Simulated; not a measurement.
# Simulated STM of 1T-CdF2, 2 layers, AA, part 3 of 3

Wanted: filled- and empty-state images of 1T-CdF2, 2 layers, AA.

Plane-wave DFT, PBE-D4, built-in PAW (the session's first sound run).

So far, ionisation energy, upper face (eV): step 3 (band densities for the images, PBE D4) 8.79; step 4 (another functional: hamiltonian.xc = "r2scan") 9.24.

**5. Another functional: hamiltonian.xc = "rpbe"**

This step: plane-wave DFT, RPBE, built-in PAW; Tersoff-Hamann images, but for the change named below.

The geometry is kept and the functional is RPBE; other changes against the main runs: but for the change named below files and no dispersion term, which doesn't act on the electrons.

File input.yaml:

```yaml
crystal:
  lattice:
    - [3.534372028, 0.0, 0.0]
    - [-1.767186014, 3.0608559627, 0.0]
    - [0.0, 0.0, 23.2508218657]
  atoms:
    - { symbol: F, position: [0.6666666667, 0.3333333333, 0.365578475] }
    - { symbol: Cd, position: [0.0, 0.0, 0.4087424974] }
    - { symbol: F, position: [0.3333333333, 0.6666666667, 0.4515659399] }
    - { symbol: F, position: [0.6666666667, 0.3333333333, 0.5484340601] }
    - { symbol: Cd, position: [0.0, 0.0, 0.5912575026] }
    - { symbol: F, position: [0.3333333333, 0.6666666667, 0.634421525] }
kpoints:
  mp_grid: { grid: [24, 24, 1] }
hamiltonian:
  xc: rpbe
scf:
  occupations: { method: fermi_dirac, width: 0.05 }
  convergence: { dr2_threshold: 1.0e-09 }
  n_extra_bands: 13
efield:
  axis: 3
  dipole_correction: true
  ramp_position: 0.97
  ramp_width: 0.06
output:
  band_densities: [{ e_range: [-2.0, 0] }, { e_range: [0, 2.0] }]
  write_potential: true
  write_density: true
  volumetric_format: npy
basis:
  ecutwfc: "600 eV"
```

Command:

```console
dft run input.yaml --threads 4 --pin off --max-ram 6144MiB --backend cpu --events-out ev --progress --plain --runs-dir out
```

Numbers of over 12 decimals in the logs are rounded to 6 here.

The program printed:

```text
[...]
Crystal: 6 atoms, lattice volume = 251.532 Å³
Basis set: ecut = 600 eV, 8331 PW (Γ)
Bands: 47, of which v1, the nominal top of the filled ones, is band 34 counted from 1 (33 counted from 0)
Symmetry: 6 space group operations
k-points: 61 of 576 (time reversal used)
[...]
SCF iter   1: F=—  HF=-19768.863166 eV  |F-HF|=—  |Δ(HF+E_count)|=         —  Δρ=4.07e-3  dr2=3.84e-2  ethr=1.77e-3  p=0.000 e·Å  D=1.72e-13 V/Å  ΔV_dip=-0.00 eV  dr2_dipole=7.40e-10  V_vac-E_F(+/−)=6.42/6.42 eV  ⟨swp⟩=6.8  Hψ=12718  notcnv=0  defer=159
[...]
SCF iter   9: F=-19768.853798 eV  HF=-19768.853798 eV  |F-HF|=1.64e-10  |Δ(HF+E_count)|=   1.24e-8  Δρ=2.38e-7  dr2=1.47e-10  ethr=1.47e-12  p=-0.000 e·Å  D=-2.63e-8 V/Å  ΔV_dip=0.00 eV  dr2_dipole=2.84e-14  V_vac-E_F(+/−)=6.70/6.70 eV  ⟨swp⟩=13.7  Hψ=12608  notcnv=0
SCF 1 converged in 9 iterations: F = -19768.853798 eV  dr2 = 1.47e-10
[...]
SCF converged after 9 iterations
Free energy (F): -19768.853798 eV
[...]
Internal energy: -19768.853798 eV  (E = F + TS)
E sigma→0 (E₀):  -19768.853798 eV
Fermi energy:    -1.972154 eV
Dipole field:    D = 0.000000 V/Å  (p = 0.000000 e·Å, saw-weighted, corrected)
Work function:   Φ+ = 6.7035 eV   Φ− = 6.7035 eV
[...]
--- Band table (eV; the first three rows and the last of 61) ---
  k-point 0: bands = [... 30 lower, -3.9809, -3.9809, -3.9151, -3.9151, -0.2382, 0.5875, 3.3676, 4.1294, ... 9 higher]
  k-point 1: bands = [... 30 lower, -4.0023, -3.9858, -3.9401, -3.9189, -0.1832, 0.6296, 3.4014, 4.1579, ... 9 higher]
  k-point 2: bands = [... 30 lower, -4.0602, -4.0129, -3.9990, -3.9290, -0.0234, 0.7534, 3.5006, 4.2424, ... 9 higher]
  k-point 60: bands = [... 30 lower, -4.3285, -4.3285, -4.0909, -4.0909, 3.9050, 4.1711, 6.6669, 7.2536, ... 9 higher]
--- Band densities, each state counted as filled ---
  window                                       electrons  max residual (eV)  cut levels
  e_range: [-2, 0]                              0.642361             2.6e-6           0
  e_range: [0, 2]                               0.065972             2.1e-4           0
```

Elapsed: 27 s, on 4 threads of Intel Xeon 6975P-C (Granite Rapids), shared host; peak memory 1.7 GiB; 1.7 min of CPU time.

Numbers from this step:

* gap on the k-mesh: 3.676 eV
* dipole along the normal: 2.44e-7 e·Å
* decay constant at -2 V: 1.706 Å⁻¹
* decay constant at +2 V: 1.112 Å⁻¹
* ionisation energy, upper face: 8.645 eV
* electron affinity, upper face: 4.969 eV

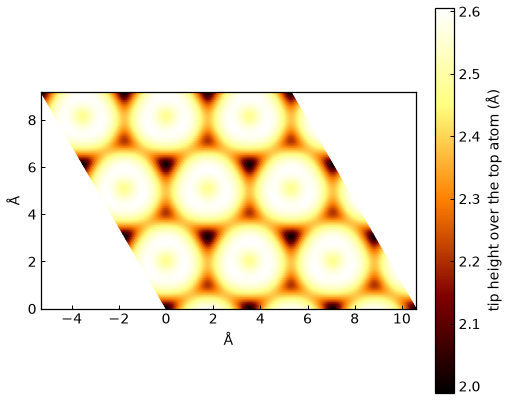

Tip height over the top atom over a1 and a2. Constant current at the density 4.090e-07 e/Å^3, sample bias -2 V. The cell is repeated, with its origin at the lower left corner.

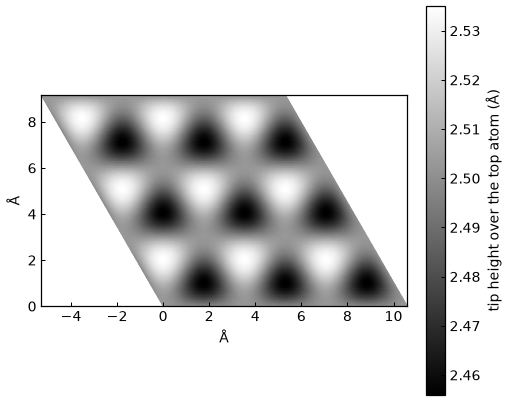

Tip height over the top atom over a1 and a2. Constant current at the density 1.574e-05 e/Å^3, sample bias +2 V. The cell is repeated, with its origin at the lower left corner.

The gap is 3.68 eV, with the valence edge 8.65 eV and the conduction edge 4.97 eV under the upper vacuum level.

**6. Another functional: hamiltonian.xc = "hse06"**

This step: plane-wave DFT, HSE06, built-in PAW; Tersoff-Hamann images, but for the change named below.

The geometry is kept and the functional is HSE06; other changes against the main runs: but for the change named below files, k-mesh 24×24×1 → 12×12×1 and no dispersion term, which doesn't act on the electrons.

Changes to input.yaml since step 5:

```diff
@@ -13,5 +13,5 @@
 kpoints:
-  mp_grid: { grid: [24, 24, 1] }
+  mp_grid: { grid: [12, 12, 1] }
 hamiltonian:
-  xc: rpbe
+  xc: hse06
 scf:
```

The program printed:

```text
[...]
Crystal: 6 atoms, lattice volume = 251.532 Å³
Basis set: ecut = 600 eV, 8331 PW (Γ)
Bands: 47, of which v1, the nominal top of the filled ones, is band 34 counted from 1 (33 counted from 0)
Symmetry: 6 space group operations
k-points: 19 of 144 (time reversal used)
[...]
k-point 18: bands = [... 30 lower, -6.0323, -6.0323, -5.7733, -5.7733, 4.4495, 4.7928, 6.9437, 7.5803, ... 9 higher]
--- Band densities, each state counted as filled ---
  window                                       electrons  max residual (eV)  cut levels
  e_range: [-2, 0]                              0.000000                  -           0
  e_range: [0, 2]                               0.000000                  -           0
[key lines of the parts left out:]
Free energy (F): -19750.657816 eV
Fermi energy:    -2.700831 eV
Dipole field:    D = -0.000000 V/Å  (p = -0.000000 e·Å, saw-weighted, corrected)
Work function:   Φ+ = 7.3992 eV   Φ− = 7.3992 eV
```

Elapsed: 19 min, on 4 threads; peak memory 5 GiB; 69 min of CPU time.

The gap is 5.51 eV, with the valence edge 10.25 eV and the conduction edge 4.73 eV under the upper vacuum level.

**7. A changed input**

This step: plane-wave DFT, PBE-D4, built-in PAW; Tersoff-Hamann images.

A run with a changed input: it repeats the earlier run that gave the images with kpoints.mp_grid.grid from [24, 24, 1] to [6, 6, 1]; its output block differs too.

Changes to input.yaml since step 6:

```diff
@@ -13,5 +13,6 @@
 kpoints:
-  mp_grid: { grid: [12, 12, 1] }
+  mp_grid: { grid: [6, 6, 1] }
 hamiltonian:
-  xc: hse06
+  xc: pbe
+  dispersion: d4
 scf:
```

The program printed:

```text
[...]
Crystal: 6 atoms, lattice volume = 251.532 Å³
Basis set: ecut = 600 eV, 8331 PW (Γ)
Bands: 47, of which v1, the nominal top of the filled ones, is band 34 counted from 1 (33 counted from 0)
Symmetry: 6 space group operations
k-points: 7 of 36 (time reversal used)
[...]
SCF iter   1: F=—  HF=-19744.640234 eV  |F-HF|=—  |Δ(HF+E_count)|=         —  Δρ=1.05e-3  dr2=4.99e-3  ethr=1.77e-3  p=0.000 e·Å  D=1.72e-13 V/Å  ΔV_dip=-0.00 eV  dr2_dipole=3.87e-10  V_vac-E_F(+/−)=6.63/6.63 eV  ⟨swp⟩=6.7  Hψ=1459  notcnv=0  defer=20
[...]
SCF iter   9: F=-19744.639055 eV  HF=-19744.639055 eV  |F-HF|=1.24e-10  |Δ(HF+E_count)|=   5.20e-9  Δρ=1.34e-7  dr2=3.49e-11  ethr=1.47e-12  p=-0.000 e·Å  D=-1.37e-8 V/Å  ΔV_dip=0.00 eV  dr2_dipole=6.42e-15  V_vac-E_F(+/−)=6.97/6.97 eV  ⟨swp⟩=13.7  Hψ=1342  notcnv=0
SCF 1 converged in 9 iterations: F = -19744.639055 eV  dr2 = 3.49e-11
[...]
SCF converged after 9 iterations
Free energy (F): -19744.639055 eV
[...]
Internal energy: -19744.639055 eV  (E = F + TS)
E sigma→0 (E₀):  -19744.639055 eV
Fermi energy:    -2.248565 eV
Dipole field:    D = 0.000000 V/Å  (p = 0.000000 e·Å, saw-weighted, corrected)
Work function:   Φ+ = 6.9675 eV   Φ− = 6.9675 eV
[...]
--- Band table (eV; the first three rows and the last of 7) ---
  k-point 0: bands = [... 30 lower, -4.1357, -4.1357, -4.0690, -4.0690, -0.5644, 0.3077, 3.1268, 4.0480, ... 9 higher]
  k-point 1: bands = [... 30 lower, -4.4308, -4.3533, -4.1911, -4.1105, 0.2378, 0.9365, 3.6459, 4.5129, ... 9 higher]
  k-point 2: bands = [... 30 lower, -4.6233, -4.3524, -4.2016, -4.1043, 1.9409, 2.3719, 4.8096, 5.6406, ... 9 higher]
  k-point 6: bands = [... 30 lower, -4.4945, -4.4945, -4.2517, -4.2517, 3.6082, 3.8917, 6.3183, 6.8927, ... 9 higher]
--- Band densities, each state counted as filled ---
  window                                       electrons  max residual (eV)  cut levels
  e_range: [-2, 0]                              2.888889             4.1e-6           0
  e_range: [0, 2]                               0.055556             1.6e-4           0
```

Wall time 3.8 s (4 threads); peak memory 0.84 GiB; 14 s of CPU time.

```csv
quantity,this run,earlier run,difference
"ionisation energy, upper face (eV)",8.788,8.788,-4.8e-5
"electron affinity, upper face (eV)",5.283,5.283,-3.4e-5
gap on the k-mesh (eV),3.505,3.505,-1.4e-5
decay constant at -2 V (Å⁻¹),1.793,1.730,0.063
"corrugation at -2 V, setpoint from 2.5 Å (Å)",0.9938,0.6433,0.35
decay constant at +2 V (Å⁻¹),1.157,1.149,0.0081
"corrugation at +2 V, setpoint from 2.5 Å (Å)",0.08090,0.08405,-0.0031
```

What moves beyond 0.01 in its unit (for the dipole 0.5 % and 5e-5 e·Å, for corrugations under 0.1 Å a tenth of their size): corrugation at -2 V, setpoint from 2.5 Å (+0.35 Å) and decay constant at -2 V (+0.0633 Å⁻¹).

The change shows in the results, which are not taken further.

**8. Varying the input**

This step: plane-wave DFT, PBE-D4, built-in PAW; Tersoff-Hamann images, but for the change named below.

Another changed input: it repeats the earlier run that gave the images with hamiltonian.pseudopotentials to kind: nc, accuracy: standard; its output block differs too.

Changes to input.yaml since step 7:

```diff
@@ -13,3 +13,3 @@
 kpoints:
-  mp_grid: { grid: [6, 6, 1] }
+  mp_grid: { grid: [24, 24, 1] }
 hamiltonian:
@@ -17,2 +17,3 @@
   dispersion: d4
+  pseudopotentials: { kind: nc, accuracy: standard }
 scf:
```

The program printed:

```text
Warning: basis.ecutwfc = 600 eV is below the records' recommended 1387.780699 eV, and the density's cutoff is lower with it unless basis.ecutrho_ratio is high enough to keep the records' density cutoff: compare with a run at a higher cutoff
Warning: basis.ecutrho_ratio 4 (ecutrho = 2400 eV, dense FFT grid 30×30×192): the grid does not resolve the core-correction charge of F (measure 0.25 e/Å^2.5); warned from 0.08. The energy and each atom's force then go with where the atoms sit on the grid: [figures from the program's tests cut] If this deck is also warned that a cutoff or its ratio is below what is recommended, mend that before anything below. First try basis.xc_grid, which is 1 on this run (the dense grid itself), where it is not refused (2, then 3). Above 1 the core-correction charge is laid on the exchange–correlation grid, and this warning is never given, whether or not the level is enough: [rest of the remark cut]
[...]
Crystal: 6 atoms, lattice volume = 251.532 Å³
Basis set: ecut = 600 eV, 8331 PW (Γ)
Bands: 47, of which v1, the nominal top of the filled ones, is band 34 counted from 1 (33 counted from 0)
Symmetry: 6 space group operations
k-points: 61 of 576 (time reversal used)
[...]
SCF iter   1: F=—  HF=-12188.237911 eV  |F-HF|=—  |Δ(HF+E_count)|=         —  Δρ=9.77e-2  dr2=1.18e1  ethr=3.10e-3  p=0.000 e·Å  D=1.83e-13 V/Å  ΔV_dip=-0.00 eV  dr2_dipole=3.87e-9  V_vac-E_F(+/−)=6.85/6.85 eV  ⟨swp⟩=7.5  Hψ=14091  notcnv=0  defer=129
[...]
SCF iter  10: F=-12184.664427 eV  HF=-12184.664427 eV  |F-HF|=6.62e-10  |Δ(HF+E_count)|=   6.56e-9  Δρ=4.63e-7  dr2=2.84e-10  ethr=1.47e-12  p=0.000 e·Å  D=1.05e-7 V/Å  ΔV_dip=-0.00 eV  dr2_dipole=1.27e-13  V_vac-E_F(+/−)=7.00/7.00 eV  ⟨swp⟩=15.2  Hψ=16043  notcnv=0
SCF 1 converged in 10 iterations: F = -12184.664427 eV  dr2 = 2.84e-10
[...]
SCF converged after 10 iterations
Free energy (F): -12184.664427 eV
[...]
Internal energy: -12184.664427 eV  (E = F + TS)
E sigma→0 (E₀):  -12184.664427 eV
Fermi energy:    -2.167916 eV
Dipole field:    D = -0.000000 V/Å  (p = -0.000000 e·Å, saw-weighted, corrected)
Work function:   Φ+ = 6.9988 eV   Φ− = 6.9990 eV
[...]
--- Band table (eV; the first three rows and the last of 61) ---
  k-point 0: bands = [... 30 lower, -4.1049, -4.1049, -4.0476, -4.0476, -0.4869, 0.4368, 3.0338, 4.0132, ... 9 higher]
  k-point 1: bands = [... 30 lower, -4.1218, -4.1071, -4.0514, -4.0302, -0.4292, 0.4881, 3.0700, 4.0466, ... 9 higher]
  k-point 2: bands = [... 30 lower, -4.1894, -4.1477, -4.1414, -4.0681, -0.2648, 0.6117, 3.1751, 4.1393, ... 9 higher]
  k-point 60: bands = [... 30 lower, -4.5306, -4.5306, -4.2532, -4.2532, 3.9135, 4.2436, 6.2582, 6.8346, ... 9 higher]
--- Band densities, each state counted as filled ---
  window                                       electrons  max residual (eV)  cut levels
  e_range: [-2, 0]                              1.670139             3.7e-6           0
  e_range: [0, 2]                               0.065972             1.8e-4           0
```

Wall time 27 s (4 threads); peak memory 1.5 GiB; 1.7 min of CPU time.

Numbers from this step:

| Item | Value |
| --- | --- |
| gap on the k-mesh | 3.543 eV |
| dipole along the normal | -4.48e-7 e·Å |
| decay constant at -2 V | 1.647 Å⁻¹ |
| decay constant at +2 V | 1.106 Å⁻¹ |
| ionisation energy, upper face | 8.861 eV |
| electron affinity, upper face | 5.318 eV |

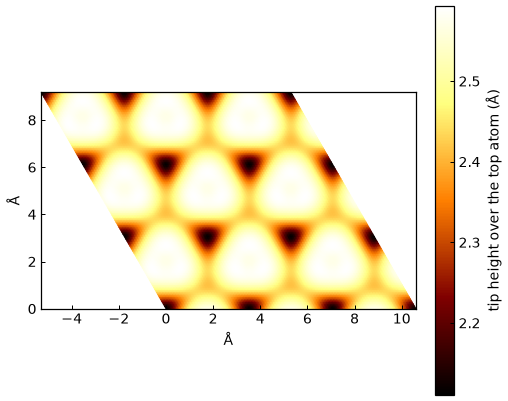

Tip height over the top atom over a1 and a2. Constant current at the density 1.947e-06 e/Å^3, sample bias -2 V. The cell is repeated, with its origin at the lower left corner.

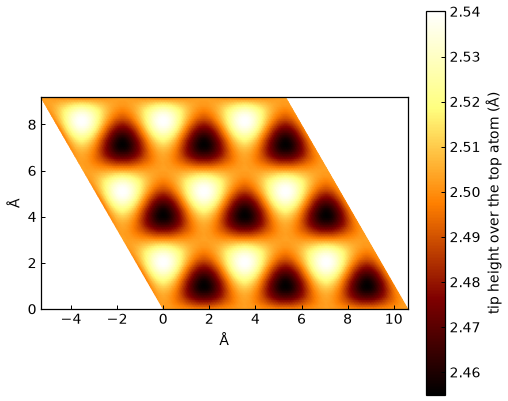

Tip height over the top atom over a1 and a2. Constant current at the density 1.262e-05 e/Å^3, sample bias +2 V. The cell is repeated, with its origin at the lower left corner.

```csv
quantity,this run,earlier run,difference
"ionisation energy, upper face (eV)",8.861,8.788,0.073
"electron affinity, upper face (eV)",5.318,5.283,0.034
gap on the k-mesh (eV),3.543,3.505,0.039
decay constant at -2 V (Å⁻¹),1.647,1.730,-0.083
"corrugation at -2 V, setpoint from 2.5 Å (Å)",0.4823,0.6433,-0.16
decay constant at +2 V (Å⁻¹),1.106,1.149,-0.042
"corrugation at +2 V, setpoint from 2.5 Å (Å)",0.08604,0.08405,0.0020
```

What moves beyond 0.01 in its unit (for the dipole 0.5 % and 5e-5 e·Å, for corrugations under 0.1 Å a tenth of their size): corrugation at -2 V, setpoint from 2.5 Å (-0.161 Å), decay constant at -2 V (-0.0828 Å⁻¹), ionisation energy, upper face (+0.0731 eV), decay constant at +2 V (-0.0425 Å⁻¹) and gap on the k-mesh (+0.0387 eV), among others.

**9. Results**

| Quantity | Value |
| --- | --- |
| ionisation energy, upper face | 8.79 eV |
| filled states, sample bias -2 V, setpoint the mean density at 2.5 Å | corrugation 0.64 Å, highest over F |
| filled states, sample bias -2 V, setpoint the mean density at 4 Å | corrugation 0.27 Å, highest over F |
| filled states, sample bias -3 V, setpoint the mean density at 2.5 Å | corrugation 0.55 Å, highest over F |
| filled states, sample bias -3 V, setpoint the mean density at 4 Å | corrugation 0.22 Å, highest over F |
| empty states, sample bias +2 V, setpoint the mean density at 2.5 Å | corrugation 0.084 Å, highest over F |
| empty states, sample bias +2 V, setpoint the mean density at 4 Å | corrugation 0.017 Å, highest over F |
| empty states, sample bias +3 V, setpoint the mean density at 2.5 Å | corrugation 0.077 Å, highest over F |
| empty states, sample bias +3 V, setpoint the mean density at 4 Å | corrugation 0.018 Å, highest over F |

What this shows: The bright spots lie over F in the filled states and over F in the empty states, with corrugations from 0.017 to 0.64 Å. Between 3 and 5 Å the density falls as exp(−2κz) with κ from 1.08 to 1.73 Å⁻¹, so the current drops by a factor of 8.7 to 32 per ångström. Biases count from the Fermi level of the run, which lies in the gap, so windows that don't reach a band edge give no image. The Tersoff-Hamann model takes an s-wave tip and leaves out forces between tip and sample. Images nearer than 3 Å are at the edge of what it can describe. Spin-orbit coupling is left out, which matters for the bands of elements this heavy.

[Logs are printed without paths, hosts, clocks, repeated set-up lines and the standing remarks that a program may print on its own settings, such as how far it seeks lower states.]

[Hosts, paths, dates, database ids (printed as entryN), source tags and the programs' standing remarks are cut or masked in the printed files.]
